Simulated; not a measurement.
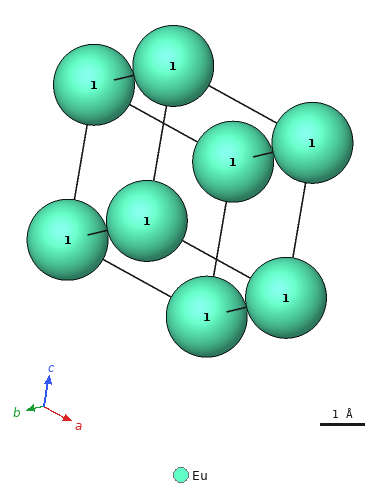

*The input geometry (spheres-only view of the cell of the calculation, seen at an oblique angle; atoms are numbered from 1 in the order of the input). An atom can appear more than once, as a periodic image.*

## Geometry relaxation of Eu

- system: Eu (Im-3m, 1 atom in the cell)
- method: DFT, PBEsol, PAW with the program's default frozen-core files, scalar-relativistic, spin-polarised

The structure was built on a prototype by a generator; it need not be a known phase. It belongs to a series of runs on one base structure; here: bulk cell relaxed. Figures and captions count atoms from 1; the log counts them from 0 in places.

### Input
```yaml
crystal:
  lattice:
    - [-2.118487559, 2.118487559, 2.118487559]
    - [2.118487559, -2.118487559, 2.118487559]
    - [2.118487559, 2.118487559, -2.118487559]
  atoms:
    - { symbol: Eu, position: [0.0, 0.0, 0.0], spin: 7.0 }
magnetization:
  spin_polarized: true
kpoints:
  mp_grid: { grid: [14, 14, 14] }
scf:
  occupations: { method: fermi_dirac, width: 0.1 }
hamiltonian:
  xc: pbesol
  pseudopotentials: { kind: paw }
output:
  forces: true
  stress: true
  write_density: true
  write_potential: true
  elf: true
  volumetric_format: npy
relax:
  f_tol: 0.005
  max_steps: 40
  cell: {}
```

Launch command:
```bash
dft run input.yaml --threads 2 --pin off --max-ram 6144MiB --backend cpu --events-out ev --progress --plain --runs-dir out
```

### The program's output
```
Engine: dft, x86_64-unknown-linux-gnu
Pseudopotentials: kind: paw
Pseudopotential: Eu, paw, valence charge 17, recommended cutoff 420 eV (normal), Eu.paw
Functional definition: PBEsol
  exchange = pbesol_x
  correlation = pbesol_c
Crystal: 1 atoms, lattice volume = 38.031 Å³
Basis set: ecut = 420 eV, 767 PW (Γ), exchange–correlation on 50×50×50 points (8 copies of the dense FFT grid, shifted against one another)
Bands: 16, of which v1, the nominal top of the filled ones, is band 9 counted from 1 (8 counted from 0)
Symmetry: 48 space group operations
Space group: Im-3m (ITA 229), of the structure as read, at distance tolerance 3.4e-5 Å
Magnetic group: BNS 229.140 (UNI 1642), of the structure as read, at distance tolerance 3.4e-5 Å
k-points: 104 of 2744
Non-local potential: Eu, projectors of the file, l = 0: 3, l = 1: 2, l = 2: 2, l = 3: 3
PAW form: soft (Blöchl's): semilocal exchange-correlation on the pseudo side does not see the compensation charge
PAW frozen core: Eu, regenerated for the run's functional, and the local potential with it (the file was generated under x = pbe(κ = 0.804, μ = 0.2195149727645171), c = pbe(β = 0.06672455060314922))
PAW one-centre angular grid: Eu, 590 points (default); XC on 64 Gauss nodes
Initial density: superposition of atomic densities (chi_scale 0.1, normalization cell)
Starting moments: Σ|m| = 7 μB on 1 of 1 site
Initial wavefunctions: pseudopotential atomic-orbital guess
Functional: x = pbesol(κ = 0.804, μ = 0.12345679012345678), c = pbesol(β = 0.046)
iter 1 solved again at ethr=8.99e-4 eV; its pass at ethr=3.10e-3 eV (dr2=1.53e-1 eV) is discarded
SCF iter   1: F=—  HF=-8663.732763 eV  |F-HF|=—  |Δ(HF+E_count)|=         —  Δρ=4.11e-2 (↑4.11e-2 ↓2.03e-2)  dr2=1.54e-1  dr2_m=3.15e-1  M=7.106 μB ∫|m|=7.106 μB  β_m=0.30  ethr=8.99e-4  ⟨swp⟩=1.0  Hψ=19534  notcnv=0
Mixer restart at iter 1: flushing history
preconditioner: auto → Kerker (q_TF=auto, 2.386 Å⁻¹)  [metal: Δε(μ)=0.002 eV  Ē_g=11.689 eV  σ=0.100 eV  W_gap=0.00  n_scr=12 (ndim 8)  ℏωp=23.3 eV  f_vac=0.000  D(μ)=3.89/eV (n_scr^D=54)]
spin=Collinear: Kerker preconditioning applied to the charge; magnetization (m = ρ↑ − ρ↓) channel mixes plain (no charge-response kernel on spin).
SCF iter   2: F=—  HF=-8663.936286 eV  |F-HF|=—  |Δ(HF+E_count)|=   2.04e-1  Δρ=2.64e-2 (↑2.64e-2 ↓1.43e-2)  dr2=5.17e-2  dr2_m=1.39e-1  M=7.102 μB ∫|m|=7.102 μB  β_m=0.49  ethr=8.99e-4  ⟨swp⟩=3.0  Hψ=6690  notcnv=0
SCF iter   3: F=—  HF=-8664.213680 eV  |F-HF|=—  |Δ(HF+E_count)|=   2.77e-1  Δρ=1.50e-2 (↑1.50e-2 ↓4.00e-3)  dr2=4.31e-2  dr2_m=2.93e-2  M=7.140 μB ∫|m|=7.140 μB  β_m=0.70  ethr=3.04e-4  ⟨swp⟩=2.5  Hψ=7467  notcnv=0
SCF iter   4: F=—  HF=-8664.389888 eV  |F-HF|=—  |Δ(HF+E_count)|=   1.76e-1  Δρ=6.62e-3 (↑6.62e-3 ↓2.43e-3)  dr2=2.95e-2  dr2_m=2.44e-3  M=7.197 μB ∫|m|=7.197 μB  β_m=0.85  ethr=2.54e-4  ⟨swp⟩=2.6  Hψ=7217  notcnv=0
SCF iter   5: F=—  HF=-8664.431382 eV  |F-HF|=—  |Δ(HF+E_count)|=   4.15e-2  Δρ=9.32e-4 (↑9.32e-4 ↓8.83e-4)  dr2=1.53e-3  dr2_m=3.33e-5  M=7.242 μB ∫|m|=7.242 μB  β_m=0.92  ethr=1.74e-4  ⟨swp⟩=2.7  Hψ=8157  notcnv=0
SCF iter   6: F=—  HF=-8664.431647 eV  |F-HF|=—  |Δ(HF+E_count)|=   2.66e-4  Δρ=9.19e-4 (↑9.19e-4 ↓2.68e-4)  dr2=4.39e-4  dr2_m=8.39e-5  M=7.236 μB ∫|m|=7.236 μB  β_m=0.96  ethr=9.01e-6  ⟨swp⟩=2.0  Hψ=6401  notcnv=0  defer=1
SCF iter   7: F=—  HF=-8664.431842 eV  |F-HF|=—  |Δ(HF+E_count)|=   1.94e-4  Δρ=5.61e-5 (↑5.19e-5 ↓5.61e-5)  dr2=2.46e-6  dr2_m=4.70e-7  M=7.240 μB ∫|m|=7.240 μB  β_m=0.98  ethr=2.58e-6  ⟨swp⟩=2.0  Hψ=6065  notcnv=0  defer=2
SCF iter   8: F=—  HF=-8664.434239 eV  |F-HF|=—  |Δ(HF+E_count)|=   2.40e-3  Δρ=3.94e-5 (↑3.94e-5 ↓1.73e-5)  dr2=5.08e-7  dr2_m=1.99e-7  M=7.242 μB ∫|m|=7.242 μB  β_m=0.99  ethr=1.44e-8  ⟨swp⟩=2.1  Hψ=5305  notcnv=0  defer=2
SCF iter   9: F=—  HF=-8664.434241 eV  |F-HF|=—  |Δ(HF+E_count)|=   2.23e-6  Δρ=1.26e-5 (↑1.26e-5 ↓6.24e-6)  dr2=3.85e-8  dr2_m=2.23e-8  M=7.242 μB ∫|m|=7.242 μB  β_m=1.00  ethr=2.99e-9  ⟨swp⟩=2.1  Hψ=5188  notcnv=0  defer=2
SCF iter  10: F=—  HF=-8664.434242 eV  |F-HF|=—  |Δ(HF+E_count)|=   1.23e-7  Δρ=8.15e-6 (↑8.15e-6 ↓2.70e-6)  dr2=2.05e-8  dr2_m=7.57e-9  M=7.243 μB ∫|m|=7.243 μB  β_m=1.00  ethr=2.26e-10  ⟨swp⟩=2.3  Hψ=5463  notcnv=0  defer=2
SCF iter  11: F=—  HF=-8664.434242 eV  |F-HF|=—  |Δ(HF+E_count)|=   4.71e-8  Δρ=2.48e-6 (↑2.48e-6 ↓9.89e-7)  dr2=2.03e-9  dr2_m=7.46e-10  M=7.243 μB ∫|m|=7.243 μB  β_m=1.00  ethr=1.21e-10  ⟨swp⟩=2.0  Hψ=5047  notcnv=0  defer=2
SCF iter  12: F=-8664.434242 eV  HF=-8664.434242 eV  |F-HF|=3.30e-9  |Δ(HF+E_count)|=   5.92e-9  Δρ=3.14e-6 (↑3.14e-6 ↓4.10e-7)  dr2=3.26e-9  dr2_m=8.88e-10  M=7.243 μB ∫|m|=7.243 μB  ethr=1.19e-11  ⟨swp⟩=5.6  Hψ=16777  notcnv=0
SCF 1 converged in 12 iterations: F = -8664.434242 eV  dr2 = 3.26e-9
  greatest PAW one-centre occupation: 1.001 electrons in one spin orbital (limit 2), on the Eu atom at site 0 (counted from 0), in its partial waves of l = 0
relax step   1: F+E_penalty+E_count = -8664.43424164 eV  Δ(F+E_penalty+E_count) = +0.000e0 eV  max|allowed force component| = 0.000e0 eV/Å  Δτ_max = 0.0000 Å  P = +0.013 GPa  Ω = 38.031 Å³  (12 SCF iters, dr2 threshold 1.00e-7 eV, accepted)
Initial density: handed on by an earlier stage of this run
Starting moments: Σ|m| = 7 μB on 1 of 1 site; this step starts from the density that it was given
Initial wavefunctions: pseudopotential atomic-orbital guess (no wavefunctions were taken with the density)
iter 1 solved again at ethr=2.14e-8 eV; its pass at ethr=3.10e-3 eV (dr2=3.64e-6 eV) is discarded
SCF iter   1: F=—  HF=-8664.434242 eV  |F-HF|=—  |Δ(HF+E_count)|=         —  Δρ=8.43e-7 (↑8.43e-7 ↓2.35e-7)  dr2=1.97e-10  dr2_m=8.26e-11  M=7.243 μB ∫|m|=7.243 μB  β_m=0.65  ethr=2.14e-8  ⟨swp⟩=4.0  Hψ=27155  notcnv=0
eigensolver tolerance schedule: the retry pair's looser diagonalisation over-reported the residual by 18463.25 of it (diagonalisation noise at 0.15 of the residual, at the tolerance the schedule requests for it); recorded, not acted on — ethr = c·dr2/N_el stays at c = 1.0e-1
preconditioner: auto → Kerker (q_TF=auto, 2.386 Å⁻¹)  [metal: Δε(μ)=0.025 eV  Ē_g=11.476 eV  σ=0.100 eV  W_gap=0.06  n_scr=12 (ndim 8)  ℏωp=23.3 eV  f_vac=0.000  D(μ)=1.81/eV (n_scr^D=12)]
spin=Collinear: Kerker preconditioning applied to the charge; magnetization (m = ρ↑ − ρ↓) channel mixes plain (no charge-response kernel on spin).
SCF iter   2: F=—  HF=-8664.434242 eV  |F-HF|=—  |Δ(HF+E_count)|=   2.29e-7  Δρ=8.05e-7 (↑8.05e-7 ↓1.82e-7)  dr2=1.47e-10  dr2_m=7.05e-11  M=7.243 μB ∫|m|=7.243 μB  β_m=0.30  ethr=1.16e-12  ⟨swp⟩=3.8  Hψ=7291  notcnv=0
SCF iter   3: F=—  HF=-8664.434242 eV  |F-HF|=—  |Δ(HF+E_count)|=  1.86e-10  Δρ=2.28e-7 (↑2.28e-7 ↓1.77e-7)  dr2=5.00e-12  dr2_m=1.27e-11  M=7.243 μB ∫|m|=7.243 μB  β_m=0.65  ethr=1.00e-12  ⟨swp⟩=2.1  Hψ=4642  notcnv=0
SCF iter   4: F=—  HF=-8664.434242 eV  |F-HF|=—  |Δ(HF+E_count)|=  1.31e-10  Δρ=7.21e-7 (↑7.21e-7 ↓1.32e-7)  dr2=1.58e-10  dr2_m=5.40e-11  M=7.243 μB ∫|m|=7.243 μB  β_m=0.62  ethr=1.00e-12  ⟨swp⟩=2.2  Hψ=4624  notcnv=0  recentre
SCF iter   5: F=—  HF=-8664.434242 eV  |F-HF|=—  |Δ(HF+E_count)|=    0.00e0  Δρ=6.25e-7 (↑6.25e-7 ↓2.03e-7)  dr2=8.59e-11  dr2_m=5.20e-11  M=7.243 μB ∫|m|=7.243 μB  β_m=0.67  ethr=1.00e-12  ⟨swp⟩=2.0  Hψ=4893  notcnv=0
SCF iter   6: F=—  HF=-8664.434242 eV  |F-HF|=—  |Δ(HF+E_count)|=  3.46e-11  Δρ=4.40e-8 (↑4.40e-8 ↓3.20e-8)  dr2=5.11e-13  dr2_m=3.93e-13  M=7.243 μB ∫|m|=7.243 μB  β_m=0.83  ethr=1.00e-12  ⟨swp⟩=2.0  Hψ=4449  notcnv=0
SCF iter   7: F=-8664.434242 eV  HF=-8664.434242 eV  |F-HF|=5.46e-12  |Δ(HF+E_count)|=  1.82e-12  Δρ=1.04e-7 (↑1.04e-7 ↓5.89e-9)  dr2=3.27e-12  dr2_m=9.43e-13  M=7.243 μB ∫|m|=7.243 μB  ethr=1.00e-12  ⟨swp⟩=3.9  Hψ=11523  notcnv=0
SCF 2 converged in 7 iterations: F = -8664.434242 eV  dr2 = 3.27e-12
relax step   2: F+E_penalty+E_count = -8664.43424164 eV  Δ(F+E_penalty+E_count) = -3.100e-9 eV  max|allowed force component| = 0.000e0 eV/Å  Δτ_max = 0.0000 Å  P = +0.013 GPa  Ω = 38.031 Å³  stress off target by 1.31e-2 GPa  SCF on the basis re-selected at this cell (its energy is not comparable with the rows above)  (7 SCF iters)
```

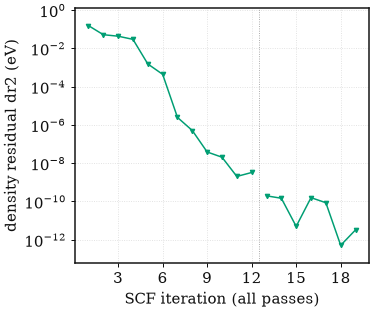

*Convergence of the self-consistent field: density residual dr2 against the SCF iteration. The dotted lines part the SCF passes of the relaxation: geometry steps, rejected trials and re-solves on a re-selected basis.*

The passes take 12 and 7 iterations.

```
basis re-selected at this cell: Δ(F+E_penalty+E_count) = -3.100e-9 eV, ΔP = -0.000 GPa vs the last step (what re-selecting the basis moved, of the pressure what is left beyond the Pulay correction that the steps carried, after the strain that the cell walked since its last selection, with what the two solves' SCF thresholds leave and, on support functions, any second-order correction that the steps lacked; it is no measure of the basis error at this ecutwfc). This SCF's stress stands 1.31e-2 GPa from its target on what of the cell is left free (relax.cell.stress_tol is 5.00e-2 GPa) and its largest allowed force component is 0.00e0 eV/Å (relax.f_tol is 5.00e-3 eV/Å): within both
SCF converged after 7 iterations
Magnetization: 7.2429 μB (12.1215 up, 4.8785 down)
Absolute magnetization: 7.2429 μB (∫|ρ↑−ρ↓|, with the PAW one-centre terms)
Spin contamination: 0.0052 ħ² per cell (⟨S²⟩ above its minimum at these occupations)
Per-site moments (μB) at R_I (Å): [(6.97609471670881, 1.51359783604861)]
Free energy (F): -8664.434242 eV
Harris-Foulkes:  -8664.434242 eV  (|F-HF|=5.46e-12)
Internal energy: -8664.364272 eV  (E = F + TS)
E sigma→0 (E₀):  -8664.399257 eV
Entropy (-TS):   -0.069969 eV (-69.969 meV/atom)
Fermi energy:    10.146733 eV
--- Per-component energies (eV) ---
  E_band       = -28.480998
  E_kinetic    = 352.661471
  E_local      = -2053.476412  (includes V_loc(G=0)·N_el)
  E_nonlocal   = 472.977334
  E_hartree    = 811.749053
  E_xc         = -175.994247
  E_vxc        = -202.410908  (∫ρ·V_xc dr)
  E_paw        = -6285.666273  (= ΣΔE_a)
  E_vpaw       = -221.730690  (= ΣTr[D̂ρ^β])
  E_aug_tail   = -0.000000  (compensation charges beyond the density's cutoff)
  E_ewald      = -1787.202029
  E_core_change = 0.586831  (= ΣΔE_core)
  E_smearing   = -0.069969  (= −TS)
  E_closure    = -0.000000  (closes the sum)
  Σ components = -8664.434242   (vs F -8664.434242, Δ=0.00e0)
--- Forces (eV/Å), atoms counted from 1 ---
  atom   1  Eu    -0.00000000    -0.00000000    -0.00000000
  max |Σ_I F_I| component: 2.22e-31 eV/Å
--- Stress (GPa, compression-positive) ---
        0.013119      -0.000000       0.000000
        0.000000       0.013119      -0.000000
        0.000000      -0.000000       0.013119
  P = ⅓ Tr σ = 0.0131 GPa (0.131 kbar)
--- Band table (eV; the first three rows and the last of 208) ---
  k-point 0 ↑: bands = ["-31.4119", "-9.8593", "-9.8593", "-9.8593", "5.6275", "9.4940", "9.4940", "9.4940", "9.7001", "9.7001", "9.7001", "9.7516", "12.0007", "12.0007", "12.0007", "13.9469"]
  k-point 1 ↑: bands = ["-31.4092", "-9.8920", "-9.8694", "-9.8595", "5.7605", "9.4923", "9.4962", "9.4984", "9.6919", "9.6956", "9.6965", "9.7386", "11.9069", "11.9679", "12.1499", "13.7983"]
  k-point 2 ↑: bands = ["-31.4017", "-9.9822", "-9.8974", "-9.8600", "6.1409", "9.4878", "9.5014", "9.5119", "9.6707", "9.6712", "9.6879", "9.7222", "11.6608", "11.8054", "12.5797", "13.5766"]
  k-point 103 ↓: bands = ["-28.2236", "-7.9974", "-7.9974", "-7.9974", "9.6129", "9.6129", "13.9465", "13.9465", "13.9465", "14.0269", "14.4409", "14.4409", "14.4409", "17.1164", "17.1164", "17.1164"]
--- Relaxed structure (1 steps of the walk, 1 accepted, 1 SCFs on fresh bases) ---
  F+E_penalty+E_count = -8664.43424164 eV   max|allowed force component| = 0.000e0 eV/Å   (the final SCF, on the basis selected at the relaxed cell)
  cell:  # Å, volume = 38.0310 Å³
    - [-2.118487559, 2.118487559, 2.118487559]
    - [2.118487559, -2.118487559, 2.118487559]
    - [2.118487559, 2.118487559, -2.118487559]
  atoms:
    - { symbol: Eu, position: [0.0, 0.0, 0.0] }
```

### File rho_z.tsv
```
# z_ang	rho[e/angstrom^3]	rho_spin[e/angstrom^3]
# format = dft-planar-average/11
# lattice	-2.118487559	2.118487559	2.118487559
# lattice	2.118487559	-2.118487559	2.118487559
# lattice	2.118487559	2.118487559	-2.118487559
# sites	1
# site	63	0.000000000	0.000000000	0.000000000
0.000000	1.174247e0	7.228359e-1
0.146773	1.121515e0	6.633728e-1
0.293546	9.811292e-1	5.142767e-1
0.440319	7.948908e-1	3.407085e-1
0.587092	6.052268e-1	1.986253e-1
0.733866	4.397701e-1	1.083546e-1
0.880639	3.100195e-1	6.076124e-2
1.027412	2.167462e-1	3.786233e-2
1.174185	1.549474e-1	2.653627e-2
1.320958	1.170700e-1	2.051429e-2
1.467731	9.548430e-2	1.730328e-2
1.614504	8.419640e-2	1.573668e-2
1.761277	7.942725e-2	1.512574e-2
1.908051	7.942725e-2	1.512574e-2
2.054824	8.419640e-2	1.573668e-2
2.201597	9.548430e-2	1.730328e-2
2.348370	1.170700e-1	2.051429e-2
2.495143	1.549474e-1	2.653627e-2
2.641916	2.167462e-1	3.786233e-2
2.788689	3.100195e-1	6.076124e-2
2.935462	4.397701e-1	1.083546e-1
3.082236	6.052268e-1	1.986253e-1
3.229009	7.948908e-1	3.407085e-1
3.375782	9.811292e-1	5.142767e-1
3.522555	1.121515e0	6.633728e-1
```

### File v_z.tsv
```
# z_ang	v_es[eV]	v_tot_up[eV]	v_tot_dn[eV]
# format = dft-planar-average/11
# xc	pbesol
# density_cutoff_ev	1680
# datasets	Eu=:simpson_from_first_knot:soft:shift=-1057464
# lattice	-2.118487559	2.118487559	2.118487559
# lattice	2.118487559	-2.118487559	2.118487559
# lattice	2.118487559	2.118487559	-2.118487559
# sites	1
# site	63	0.000000000	0.000000000	0.000000000
0.000000	-1.618497e0	-1.332753e1	-1.266330e1
0.146773	-1.349654e0	-1.300406e1	-1.233834e1
0.293546	-5.732946e-1	-1.205674e1	-1.138697e1
0.440319	6.345312e-1	-1.054788e1	-9.872226e0
0.587092	2.166809e0	-8.587829e0	-7.905551e0
0.733866	3.888778e0	-6.335004e0	-5.649160e0
0.880639	5.643753e0	-3.987762e0	-3.308011e0
1.027412	7.272968e0	-1.763411e0	-1.105839e0
1.174185	8.619655e0	1.287260e-1	7.487461e-1
1.320958	9.607556e0	1.563187e0	2.143194e0
1.467731	1.028708e1	2.552244e0	3.106556e0
1.614504	1.071460e1	3.144772e0	3.697570e0
1.761277	1.092169e1	3.405364e0	3.970211e0
1.908051	1.092169e1	3.405364e0	3.970211e0
2.054824	1.071460e1	3.144772e0	3.697570e0
2.201597	1.028708e1	2.552244e0	3.106556e0
2.348370	9.607556e0	1.563187e0	2.143194e0
2.495143	8.619655e0	1.287260e-1	7.487461e-1
2.641916	7.272968e0	-1.763411e0	-1.105839e0
2.788689	5.643753e0	-3.987762e0	-3.308011e0
2.935462	3.888778e0	-6.335004e0	-5.649160e0
3.082236	2.166809e0	-8.587829e0	-7.905551e0
3.229009	6.345312e-1	-1.054788e1	-9.872226e0
3.375782	-5.732946e-1	-1.205674e1	-1.138697e1
3.522555	-1.349654e0	-1.300406e1	-1.233834e1
```

### Trajectory as extended XYZ (Å, eV, eV/Å), 2 frames, from step=1 to step=2
```
1
Lattice="-2.1185 2.1185 2.1185 2.1185 -2.1185 2.1185 2.1185 2.1185 -2.1185" Properties=species:S:1:pos:R:3:forces:R:3 step=1 energy=-8664.43424 pressure_GPa=0.01
Eu    0.0000    0.0000    0.0000    0.0000   0.0000   0.0000
1
Lattice="-2.1185 2.1185 2.1185 2.1185 -2.1185 2.1185 2.1185 2.1185 -2.1185" Properties=species:S:1:pos:R:3:forces:R:3 step=2 energy=-8664.43424 pressure_GPa=0.01
Eu    0.0000    0.0000    0.0000    0.0000   0.0000   0.0000
```

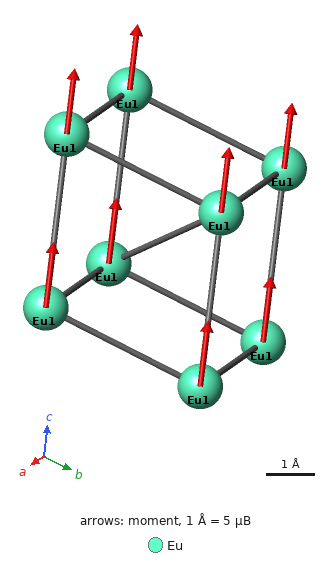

*Magnetic moments of the sites as red arrows (ball-and-stick view of the cell of the calculation, seen slightly off an axis; atoms are numbered from 1 in the order of the input); small moments hardly show. The run is collinear, so the axis drawn is arbitrary.*

Site moments: Eu1 (6.98 μB). They are counted near the atoms and needn't add up to the moment of the cell.

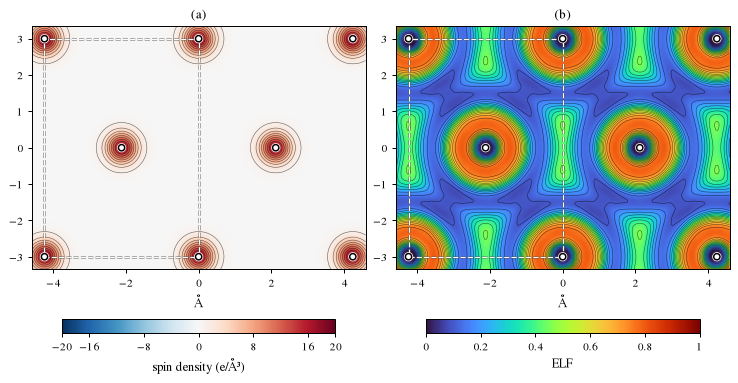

*(a) magnetisation density (up minus down); (b) electron localisation function on the (101) plane of the conventional cell. Circles mark the nuclei in the plane (Eu).*

The section cuts through Eu sites. Eu–Eu (3.67 Å): the ELF is about 0.10 at the midpoint (no localised pair between them). The strong features right at Eu lie inside the PAW spheres (semicore, d or f shells) and say nothing about bonding. The cell of the calculation (1 atoms) carries 7.2 μB net. Core electrons are frozen (PAW), so the fields are smoothed inside the atomic spheres.

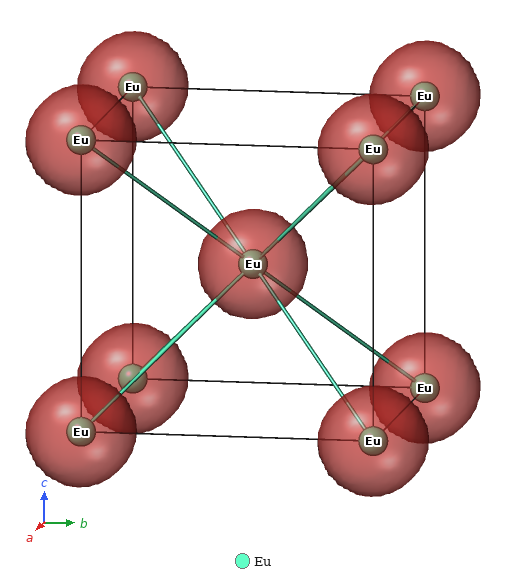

*Isosurface of the magnetisation density (up minus down) at +0.5 e/Å³ (red), seen at an oblique angle. Sticks mark near contacts. The outline is the cell set on symmetry axes.*

The cell of the calculation (1 atoms) carries 7.2 μB net.

### Summary

- outcome: converged
- space group (tolerance 0.01 Å): Im-3m (229)
- electrons treated: 17
- free energy: −8664.4342 eV
- Fermi energy: 10.147 eV
- net moment of the cell: 7.24 μB
- integrated absolute moment: 7.24 μB
- pressure: 0.01 GPa
- final volume: 38.03 Å³
- largest force (length of the vector) at the end: under 0.001 eV/Å
- final cell: a = 3.669 Å, b = 3.669 Å, c = 3.669 Å, α = 109.47°, β = 109.47°, γ = 109.47°
- hardware: 2 threads of Intel Xeon @ 2.50GHz (Skylake/Cascade Lake), 32 GiB of memory available, shared host
- wall time: 17 s (CPU time 29 s)
- peak memory: 0.47 GiB
